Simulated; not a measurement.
**ScZnGa in the AlB2 type: lattice stability ahead of a resistivity run**

The plan: relax ScZnGa in the AlB2 type, check its phonons, and, if the lattice is stable, compute its Eliashberg function and ρ(T).

Calculated with an electronic-structure code; DFT PBEsol, scalar-relativistic, plane waves, PAW; PAW set soft_1.

The structure was built from a prototype and need not be the compound's stable phase.

## Step 1: Starting point

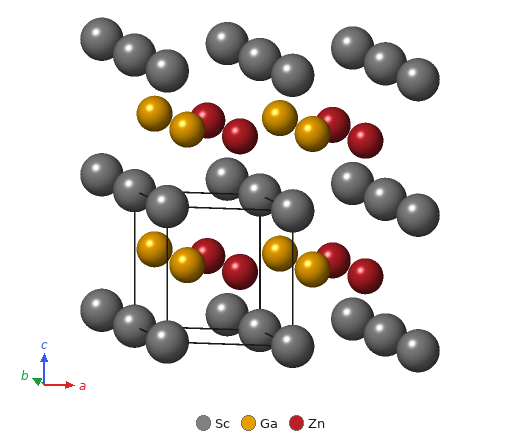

The cell as given, slightly off an axis (scandium grey, gallium orange, zinc red). 2×2×2 cells are drawn. Some periodic images of atoms are drawn too.

As a file:

```cif
data_structure
_symmetry_space_group_name_H-M 'P-6m2'
_symmetry_Int_Tables_number 187
_cell_length_a 4.0354
_cell_length_b 4.0354
_cell_length_c 4.2372
_cell_angle_alpha 90.000
_cell_angle_beta 90.000
_cell_angle_gamma 120.000
_cell_volume 59.76
loop_
_atom_site_label
_atom_site_type_symbol
_atom_site_symmetry_multiplicity
_atom_site_Wyckoff_symbol
_atom_site_fract_x
_atom_site_fract_y
_atom_site_fract_z
_atom_site_occupancy
Sc1 Sc 1 a 0.00000 0.00000 0.00000 1
Ga1 Ga 1 d 0.33333 0.66667 0.50000 1
Zn1 Zn 1 f 0.66667 0.33333 0.50000 1
```

## Step 2: Relaxing cell and atoms

Lattice constant and positions set the bands and the force constants, so the cell is relaxed first.

Input file input.yaml:

```yaml
crystal:
  lattice:
    - [4.03542, 0.0, 0.0]
    - [-2.01771, 3.49478, 0.0]
    - [0.0, 0.0, 4.23719]
  atoms:
    - { symbol: Sc, position: [0.0, 0.0, 0.0] }
    - { symbol: Ga, position: [0.33333333, 0.66666667, 0.5] }
    - { symbol: Zn, position: [0.66666667, 0.33333333, 0.5] }
kpoints:
  mp_grid: { grid: [9, 9, 8] }
hamiltonian:
  xc: pbesol
  pseudopotentials: { kind: paw, paw: { folder: soft_1 }, xc_functional: pbe }
scf:
  occupations: { method: gaussian, width: 0.1 }
output:
  forces: true
  stress: true
  eigenvalues: true
relax:
  adjacent_minimum: "off"
  f_tol: 0.005
  max_steps: 80
  cell: { stress_tol: 0.05 }
```

The run is started by

```bash
$ dft run input.yaml --threads 4 --pin off --max-ram 12288MiB --backend cpu --events-out ev --progress --plain --runs-dir out
```

Numbers of over 12 decimals in the logs are rounded to 6 here.

Output:

```text
Engine: dft, aarch64-unknown-linux-gnu
Pseudopotentials: kind: paw
Pseudopotential: Sc, paw, valence charge 11, recommended cutoff 420 eV (normal), soft_1/Sc.paw
Pseudopotential: Ga, paw, valence charge 13, recommended cutoff 420 eV (normal), soft_1/Ga.paw
Pseudopotential: Zn, paw, valence charge 12, recommended cutoff 420 eV (normal), soft_1/Zn.paw
Functional definition: PBEsol
  exchange = pbesol_x
  correlation = pbesol_c
Crystal: 3 atoms, lattice volume = 59.757 Å³
Basis set: ecut = 420 eV, 1167 PW (Γ), exchange–correlation on 54×54×60 points (8 copies of the dense FFT grid, shifted against one another)
Bands: 22, of which v1, the nominal top of the filled ones, is band 18 counted from 1 (17 counted from 0)
Symmetry: 12 space group operations
Space group: P-6m2 (ITA 187), of the structure as read, at distance tolerance 3.9e-5 Å
k-points: 60 of 648 (time reversal used)
Non-local potential: Sc, projectors of the file, l = 0: 3, l = 1: 2, l = 2: 3, l = 3: 1
Non-local potential: Ga, projectors of the file, l = 0: 2, l = 1: 2, l = 2: 3, l = 3: 1
Non-local potential: Zn, projectors of the file, l = 0: 2, l = 1: 2, l = 2: 3, l = 3: 1
PAW form: soft (Blöchl's): semilocal exchange-correlation on the pseudo side does not see the compensation charge
PAW frozen core: Sc, regenerated for the run's functional, and the local potential with it (the file was generated under x = pbe(κ = 0.804, μ = 0.219515), c = pbe(β = 0.066725))
PAW frozen core: Ga, regenerated for the run's functional, and the local potential with it (the file was generated under x = pbe(κ = 0.804, μ = 0.219515), c = pbe(β = 0.066725))
PAW frozen core: Zn, regenerated for the run's functional, and the local potential with it (the file was generated under x = pbe(κ = 0.804, μ = 0.219515), c = pbe(β = 0.066725))
PAW one-centre angular grid: Sc, 590 points (default); XC on 64 Gauss nodes
PAW one-centre angular grid: Ga, 590 points (default); XC on 64 Gauss nodes
PAW one-centre angular grid: Zn, 590 points (default); XC on 64 Gauss nodes
Initial density: superposition of atomic densities (chi_scale 0.1, normalization cell, long waves kept (reshape's long-wave potential 0.00 eV rms))
Initial wavefunctions: pseudopotential atomic-orbital guess
Functional: x = pbesol(κ = 0.804, μ = 0.123457), c = pbesol(β = 0.046)
SCF iter   1: F=—  HF=-9136.816365 eV  |F-HF|=—  |Δ(HF+E_count)|=         —  Δρ=6.44e-2  dr2=1.95e0  ethr=3.10e-3  ⟨swp⟩=5.1  Hψ=6123  notcnv=0
preconditioner: auto → Kerker (q_TF=auto, 2.507 Å⁻¹)  [metal: Δε(μ)=0.043 eV  Ē_g=9.068 eV  σ=0.100 eV  W_gap=0.23  n_scr=20 (ndim 8)  ℏωp=25.4 eV  f_vac=0.000  D(μ)=2.78/eV (n_scr^D=20)]
SCF iter   2: F=—  HF=-9136.429906 eV  |F-HF|=—  |Δ(HF+E_count)|=   3.86e-1  Δρ=2.72e-2  dr2=1.75e-1  ethr=3.10e-3  ⟨swp⟩=2.0  Hψ=2874  notcnv=0  defer=6
SCF iter   3: F=—  HF=-9136.348217 eV  |F-HF|=—  |Δ(HF+E_count)|=   8.17e-2  Δρ=1.42e-2  dr2=1.03e-1  ethr=4.86e-4  ⟨swp⟩=2.0  Hψ=2568  notcnv=0  defer=6
SCF iter   4: F=—  HF=-9136.344913 eV  |F-HF|=—  |Δ(HF+E_count)|=   3.30e-3  Δρ=6.61e-3  dr2=1.16e-2  ethr=2.86e-4  ⟨swp⟩=2.0  Hψ=2385  notcnv=0  defer=6
SCF iter   5: F=—  HF=-9136.346999 eV  |F-HF|=—  |Δ(HF+E_count)|=   2.09e-3  Δρ=3.26e-3  dr2=2.92e-3  ethr=3.23e-5  ⟨swp⟩=2.0  Hψ=2605  notcnv=0  defer=6
SCF iter   6: F=—  HF=-9136.345957 eV  |F-HF|=—  |Δ(HF+E_count)|=   1.04e-3  Δρ=5.71e-4  dr2=1.66e-4  ethr=8.12e-6  ⟨swp⟩=2.0  Hψ=2062  notcnv=0  defer=6
SCF iter   7: F=—  HF=-9136.345961 eV  |F-HF|=—  |Δ(HF+E_count)|=   4.33e-6  Δρ=2.51e-4  dr2=2.14e-5  ethr=4.62e-7  ⟨swp⟩=2.0  Hψ=1842  notcnv=0  defer=6
SCF iter   8: F=—  HF=-9136.345963 eV  |F-HF|=—  |Δ(HF+E_count)|=   2.27e-6  Δρ=1.38e-4  dr2=7.93e-6  ethr=5.95e-8  ⟨swp⟩=2.5  Hψ=2353  notcnv=0  defer=6
SCF iter   9: F=—  HF=-9136.345961 eV  |F-HF|=—  |Δ(HF+E_count)|=   1.67e-6  Δρ=1.37e-5  dr2=1.87e-7  ethr=2.20e-8  ⟨swp⟩=2.0  Hψ=1762  notcnv=0  defer=6
SCF iter  10: F=-9136.345961 eV  HF=-9136.345961 eV  |F-HF|=1.83e-8  |Δ(HF+E_count)|=   8.88e-9  Δρ=6.49e-6  dr2=3.00e-8  ethr=2.78e-10  ⟨swp⟩=4.6  Hψ=4728  notcnv=0
SCF 1 converged in 10 iterations: F = -9136.345961 eV  dr2 = 3.00e-8
  greatest PAW one-centre occupation: 0.998 electrons in one spin orbital (limit 2), on the Sc atom at site 0 (counted from 0), in its partial waves of l = 0
relax step   1: F+E_penalty+E_count = -9136.34596142 eV  Δ(F+E_penalty+E_count) = +0.000e0 eV  max|allowed force component| = 5.860e-17 eV/Å  Δτ_max = 0.0000 Å  P = -4.403 GPa  Ω = 59.757 Å³  (10 SCF iters, dr2 threshold 1.00e-7 eV, accepted)
Crystal: 3 atoms, lattice volume = 56.871 Å³
Basis set: ecut = 420 eV, 1141 PW (Γ), exchange–correlation on 54×54×60 points (8 copies of the dense FFT grid, shifted against one another)
Initial density: handed on by an earlier stage of this run
Initial wavefunctions: those handed on with the density
iter 1 solved again at ethr=4.83e-5 eV; its pass at ethr=3.10e-3 eV (dr2=1.74e-2 eV) is discarded
SCF iter   1: F=—  HF=-9136.546832 eV  |F-HF|=—  |Δ(HF+E_count)|=         —  Δρ=5.02e-3  dr2=1.77e-2  ethr=4.83e-5  ⟨swp⟩=1.9  Hψ=8157  notcnv=0
preconditioner: auto → Kerker (q_TF=auto, 2.528 Å⁻¹)  [metal: Δε(μ)=0.032 eV  Ē_g=13.887 eV  σ=0.100 eV  W_gap=0.17  n_scr=20 (ndim 8)  ℏωp=28.7 eV  f_vac=0.000  D(μ)=3.34/eV (n_scr^D=28)]
SCF iter   2: F=—  HF=-9136.543607 eV  |F-HF|=—  |Δ(HF+E_count)|=   3.22e-3  Δρ=2.51e-3  dr2=3.31e-3  ethr=4.83e-5  ⟨swp⟩=2.0  Hψ=1821  notcnv=0
SCF iter   3: F=—  HF=-9136.542880 eV  |F-HF|=—  |Δ(HF+E_count)|=   7.28e-4  Δρ=1.51e-3  dr2=1.62e-3  ethr=9.20e-6  ⟨swp⟩=2.0  Hψ=1676  notcnv=0
SCF iter   4: F=—  HF=-9136.542517 eV  |F-HF|=—  |Δ(HF+E_count)|=   3.63e-4  Δρ=7.19e-4  dr2=1.57e-4  ethr=4.49e-6  ⟨swp⟩=2.1  Hψ=1902  notcnv=0
SCF iter   5: F=—  HF=-9136.542511 eV  |F-HF|=—  |Δ(HF+E_count)|=   6.55e-6  Δρ=2.15e-4  dr2=1.77e-5  ethr=4.35e-7  ⟨swp⟩=2.0  Hψ=2075  notcnv=0
SCF iter   6: F=—  HF=-9136.542510 eV  |F-HF|=—  |Δ(HF+E_count)|=   3.68e-7  Δρ=1.22e-4  dr2=4.07e-6  ethr=4.92e-8  ⟨swp⟩=2.0  Hψ=2132  notcnv=0
SCF iter   7: F=—  HF=-9136.542507 eV  |F-HF|=—  |Δ(HF+E_count)|=   3.10e-6  Δρ=3.98e-5  dr2=4.84e-7  ethr=1.13e-8  ⟨swp⟩=2.0  Hψ=2104  notcnv=0
SCF iter   8: F=-9136.542508 eV  HF=-9136.542508 eV  |F-HF|=1.29e-8  |Δ(HF+E_count)|=   3.10e-7  Δρ=8.47e-6  dr2=4.78e-8  ethr=8.33e-10  ⟨swp⟩=6.2  Hψ=6214  notcnv=0
SCF 2 converged in 8 iterations: F = -9136.542508 eV  dr2 = 4.78e-8
[...]
SCF iter   2: F=—  HF=-9136.758689 eV  |F-HF|=—  |Δ(HF+E_count)|=   2.48e-3  Δρ=2.61e-3  dr2=3.70e-3  ethr=4.30e-5  ⟨swp⟩=2.0  Hψ=1778  notcnv=0
SCF iter   3: F=—  HF=-9136.758200 eV  |F-HF|=—  |Δ(HF+E_count)|=   4.88e-4  Δρ=1.42e-3  dr2=1.18e-3  ethr=1.03e-5  ⟨swp⟩=2.0  Hψ=1969  notcnv=0
SCF iter   4: F=—  HF=-9136.757876 eV  |F-HF|=—  |Δ(HF+E_count)|=   3.25e-4  Δρ=7.06e-4  dr2=1.49e-4  ethr=3.27e-6  ⟨swp⟩=2.4  Hψ=2165  notcnv=0
SCF iter   5: F=—  HF=-9136.757877 eV  |F-HF|=—  |Δ(HF+E_count)|=   1.17e-6  Δρ=1.79e-4  dr2=9.34e-6  ethr=4.14e-7  ⟨swp⟩=2.5  Hψ=2413  notcnv=0
SCF iter   6: F=—  HF=-9136.757878 eV  |F-HF|=—  |Δ(HF+E_count)|=   1.06e-6  Δρ=7.11e-5  dr2=1.82e-6  ethr=2.59e-8  ⟨swp⟩=3.4  Hψ=2580  notcnv=0
SCF iter   7: F=-9136.757876 eV  HF=-9136.757876 eV  |F-HF|=9.53e-8  |Δ(HF+E_count)|=   2.12e-6  Δρ=3.22e-5  dr2=2.89e-7  ethr=8.33e-10  ⟨swp⟩=5.7  Hψ=8116  notcnv=0
SCF 3 converged in 7 iterations: F = -9136.757876 eV  dr2 = 2.89e-7
relax step   3: F+E_penalty+E_count = -9136.75787573 eV  Δ(F+E_penalty+E_count) = -2.154e-1 eV  max|allowed force component| = 4.192e-17 eV/Å  Δτ_max = 0.0000 Å  P = -1.543 GPa  Ω = 54.932 Å³  energy of the carried Pulay correction = +9.444e-4 eV  (7 SCF iters, dr2 threshold 3.00e-7 eV, accepted)
[...]
relax step   4: F+E_penalty+E_count = -9136.96039334 eV  Δ(F+E_penalty+E_count) = -2.025e-1 eV  max|allowed force component| = 1.141e-16 eV/Å  Δτ_max = 0.0000 Å  P = -1.223 GPa  Ω = 53.345 Å³  energy of the carried Pulay correction = +1.261e-3 eV  (9 SCF iters, dr2 threshold 3.00e-7 eV, accepted)
[...]
relax step   5: F+E_penalty+E_count = -9137.11111545 eV  Δ(F+E_penalty+E_count) = -1.507e-1 eV  max|allowed force component| = 1.295e-16 eV/Å  Δτ_max = 0.0000 Å  P = -0.075 GPa  Ω = 51.495 Å³  energy of the carried Pulay correction = +1.650e-3 eV  (9 SCF iters, dr2 threshold 3.00e-7 eV, accepted)
[...]
relax step   6: F+E_penalty+E_count = -9137.15559335 eV  Δ(F+E_penalty+E_count) = -4.448e-2 eV  max|allowed force component| = 1.141e-16 eV/Å  Δτ_max = 0.0000 Å  P = -0.826 GPa  Ω = 51.278 Å³  energy of the carried Pulay correction = +1.680e-3 eV  (8 SCF iters, dr2 threshold 3.00e-7 eV, accepted)
[...]
relax step   7: F+E_penalty+E_count = -9137.16174169 eV  Δ(F+E_penalty+E_count) = -6.148e-3 eV  max|allowed force component| = 1.951e-16 eV/Å  Δτ_max = 0.0000 Å  P = +0.231 GPa  Ω = 50.473 Å³  energy of the carried Pulay correction = +1.860e-3 eV  (6 SCF iters, dr2 threshold 3.00e-7 eV, accepted)
[...]
relax step   8: F+E_penalty+E_count = -9137.16180434 eV  Δ(F+E_penalty+E_count) = -6.265e-5 eV  max|allowed force component| = 5.860e-17 eV/Å  Δτ_max = 0.0000 Å  P = +0.017 GPa  Ω = 50.583 Å³  energy of the carried Pulay correction = +1.834e-3 eV  (6 SCF iters, dr2 threshold 1.78e-7 eV, accepted)
Basis set: ecut = 420 eV, 977 PW (Γ), exchange–correlation on 60×60×48 points (8 copies of the dense FFT grid, shifted against one another)
Initial wavefunctions: pseudopotential atomic-orbital guess (no wavefunctions were taken with the density)
iter 1 solved again at ethr=1.74e-7 eV; its pass at ethr=3.10e-3 eV (dr2=6.27e-5 eV) is discarded
SCF iter   1: F=—  HF=-9137.160755 eV  |F-HF|=—  |Δ(HF+E_count)|=         —  Δρ=6.51e-4  dr2=1.16e-5  ethr=1.74e-7  ⟨swp⟩=2.9  Hψ=9569  notcnv=0
preconditioner: auto → none  [metal: Δε(μ)=0.021 eV  Ē_g=14.259 eV  σ=0.100 eV  W_gap=0.11  n_scr=8 (ndim 8)  ℏωp=30.4 eV  f_vac=0.000  D(μ)=1.99/eV (n_scr^D=20)]
SCF iter   2: F=—  HF=-9137.160801 eV  |F-HF|=—  |Δ(HF+E_count)|=   4.60e-5  Δρ=3.56e-4  dr2=7.41e-6  ethr=3.24e-8  ⟨swp⟩=2.0  Hψ=1946  notcnv=0
SCF iter   3: F=—  HF=-9137.160811 eV  |F-HF|=—  |Δ(HF+E_count)|=   1.03e-5  Δρ=1.33e-4  dr2=4.81e-6  ethr=2.06e-8  ⟨swp⟩=2.0  Hψ=2148  notcnv=0
SCF iter   4: F=—  HF=-9137.160810 eV  |F-HF|=—  |Δ(HF+E_count)|=   1.50e-6  Δρ=1.18e-5  dr2=9.78e-9  ethr=1.33e-8  ⟨swp⟩=2.0  Hψ=2040  notcnv=0
SCF iter   5: F=—  HF=-9137.160811 eV  |F-HF|=—  |Δ(HF+E_count)|=   1.49e-6  Δρ=3.39e-6  dr2=1.32e-9  ethr=2.72e-11  ⟨swp⟩=2.0  Hψ=2168  notcnv=0
SCF iter   6: F=—  HF=-9137.160811 eV  |F-HF|=—  |Δ(HF+E_count)|=  5.66e-10  Δρ=8.69e-7  dr2=1.47e-10  ethr=3.68e-12  ⟨swp⟩=2.0  Hψ=2160  notcnv=0
SCF iter   7: F=-9137.160811 eV  HF=-9137.160811 eV  |F-HF|=0.00e0  |Δ(HF+E_count)|=  5.46e-12  Δρ=1.30e-7  dr2=3.66e-12  ethr=1.00e-12  ⟨swp⟩=5.9  Hψ=6041  notcnv=0
SCF 9 converged in 7 iterations: F = -9137.160811 eV  dr2 = 3.66e-12
relax step   9: F+E_penalty+E_count = -9137.16081123 eV  Δ(F+E_penalty+E_count) = +9.931e-4 eV  max|allowed force component| = 5.860e-17 eV/Å  Δτ_max = 0.0000 Å  P = +0.006 GPa  Ω = 50.583 Å³  stress off target by 2.14e-2 GPa  SCF on the basis re-selected at this cell (its energy is not comparable with the rows above)  (7 SCF iters)
basis re-selected at this cell: Δ(F+E_penalty+E_count) = +9.931e-4 eV, ΔP = -0.010 GPa vs the last step (what re-selecting the basis moved, of the pressure what is left beyond the Pulay correction that the steps carried, after the strain that the cell walked since its last selection, with what the two solves' SCF thresholds leave and, on support functions, any second-order correction that the steps lacked; it is no measure of the basis error at this ecutwfc). The dense FFT grid was sized anew with the basis: this SCF ran on 30×30×24 points, the steps before it on 27×27×30, so part of this shift can come from that change (see relax.cell in the input reference). [rest of the remark cut]
SCF converged after 7 iterations
Free energy (F): -9137.160811 eV
Harris-Foulkes:  -9137.160811 eV  (|F-HF|=0.00e0)
Internal energy: -9137.150844 eV  (E = F + TS)
E sigma→0 (E₀):  -9137.155828 eV
Entropy (-TS):   -0.009967 eV (-3.322 meV/atom)
Fermi energy:    11.415977 eV
--- Per-component energies (eV) ---
  E_band       = -101.662312
  E_kinetic    = 470.872210
  E_local      = -3776.564065  (includes V_loc(G=0)·N_el)
  E_nonlocal   = 865.847152
  E_hartree    = 1772.957593
  E_xc         = -228.707339
  E_vxc        = -216.428033  (∫ρ·V_xc dr)
  E_paw        = -4774.033648  (= ΣΔE_a)
  E_vpaw       = -991.304362  (= ΣTr[D̂ρ^β])
  E_aug_tail   = -0.000408  (compensation charges beyond the density's cutoff)
  E_ewald      = -3469.311697
  E_core_change = 1.789360  (= ΣΔE_core)
  E_smearing   = -0.009967  (= −TS)
  E_closure    = -0.000000  (closes the sum)
  Σ components = -9137.160811   (vs F -9137.160811, Δ=0.00e0)
--- Forces (eV/Å), atoms counted from 1 ---
  atom   1  Sc     0.00000000     0.00000000    -0.00000000
  atom   2  Ga     0.00000000     0.00000000    -0.00000000
  atom   3  Zn     0.00000000    -0.00000000     0.00000000
  max |Σ_I F_I| component: 5.55e-17 eV/Å
--- Stress (GPa, compression-positive) ---
        0.020445       0.000000      -0.000000
       -0.000000       0.020445       0.000000
       -0.000000       0.000000      -0.021448
  P = ⅓ Tr σ = 0.0065 GPa (0.065 kbar)
--- Band table (eV; the first three rows and the last of 60) ---
  k-point 0: bands = [... 14 lower, 4.2199, 10.1531, 10.1531, 11.4130, 12.9079, 14.1243, 14.1243, 15.0086]
  k-point 1: bands = [... 14 lower, 4.1956, 10.3740, 10.3740, 11.3331, 13.0451, 13.3298, 13.3298, 14.4117]
  k-point 2: bands = [... 14 lower, 4.2360, 10.1097, 11.0086, 11.0086, 12.4782, 12.4782, 13.5313, 14.1447]
  k-point 59: bands = [... 14 lower, 6.1656, 7.2368, 9.5814, 9.7021, 10.3150, 13.6246, 14.5362, 14.6130]
--- Relaxed structure (8 steps of the walk, 8 accepted, 1 SCFs on fresh bases) ---
  F+E_penalty+E_count = -9137.16081123 eV   max|allowed force component| = 5.860e-17 eV/Å   (the final SCF, on the basis selected at the relaxed cell)
  cell:  # Å, volume = 50.5833 Å³
    - [4.248609, 0, 1.3702143833297928e-17]
    - [-2.124304, 3.679403, -6.851071916648964e-18]
    - [1.4387239879521325e-17, 0, 3.235812]
  atoms:
    - { symbol: Sc, position: [0, 0, 0] }
    - { symbol: Ga, position: [0.333333, 0.666667, 0.5] }
    - { symbol: Zn, position: [0.666667, 0.333333, 0.5] }
```

Elapsed: 29 s, on 4 threads of Arm Neoverse V1, shared host; peak memory 0.48 GiB; 1.8 min of CPU time.

Relaxation path:

```
step  energy less that of the first step (eV)  largest force component (eV/Å)  pressure (GPa)  volume (Å³)
   1                                   0.0000                          0.0000           -4.40        59.76
   2                                  -0.1965                          0.0000           -2.33        56.87
   3                                  -0.4119                          0.0000           -1.54        54.93
   4                                  -0.6144                          0.0000           -1.22        53.35
   5                                  -0.7652                          0.0000           -0.08        51.49
   6                                  -0.8096                          0.0000           -0.83        51.28
   7                                  -0.8158                          0.0000            0.23        50.47
   8                                  -0.8158                          0.0000            0.02        50.58
  9*                                  -0.8148                          0.0000            0.01        50.58
```

Relaxation steps marked * repeat the geometry before them on a plane-wave basis chosen anew for their cell, so energy and pressure can jump there.

Forces are held to the 12 operations that the run works with; a distortion that breaks them can't arise in this run.

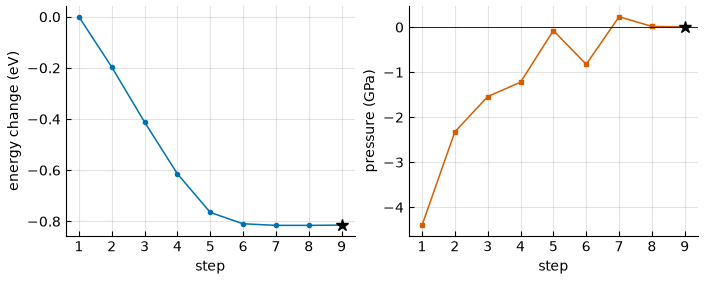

Energy and pressure along the relaxation. Stars mark steps on a basis chosen anew.

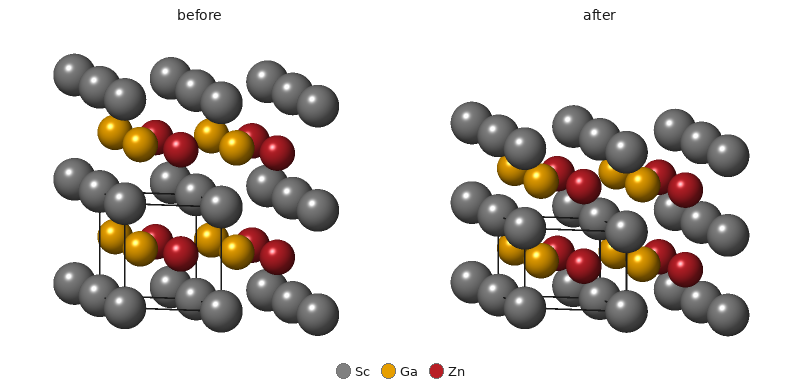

Before and after, at one scale.

```csv
cell as run,before,after,change
a (Å),4.035,4.249,+5.3 %
b (Å),4.035,4.249,+5.3 %
c (Å),4.237,3.236,-23.6 %
volume (Å³/atom),19.92,16.86,-15.4 %
```

The relaxed structure:

```xyz
3
Lattice="4.2486 0.0000 0.0000 -2.1243 3.6794 0.0000 0.0000 0.0000 3.2358" Properties=species:S:1:pos:R:3 pbc="T T T"
Sc    0.0000    0.0000    0.0000
Ga    0.0000    2.4529    1.6179
Zn    2.1243    1.2265    1.6179
```

Numbers from this step:

- pressure: 0.006481 GPa
- volume per atom: 16.86 Å³/atom
- metallic on mesh: yes
- gap on the k-mesh: 0 eV

The largest force is now zero by symmetry and the largest stress component 0.021 GPa.

[end of part 1 of 3]

[Logs are printed without paths, hosts, clocks, repeated set-up lines and the standing remarks that a program may print on its own settings, such as how far it seeks lower states.]

[Hosts, paths, dates, database ids (printed as entryN), source tags and the programs' standing remarks are cut or masked in the printed files.]
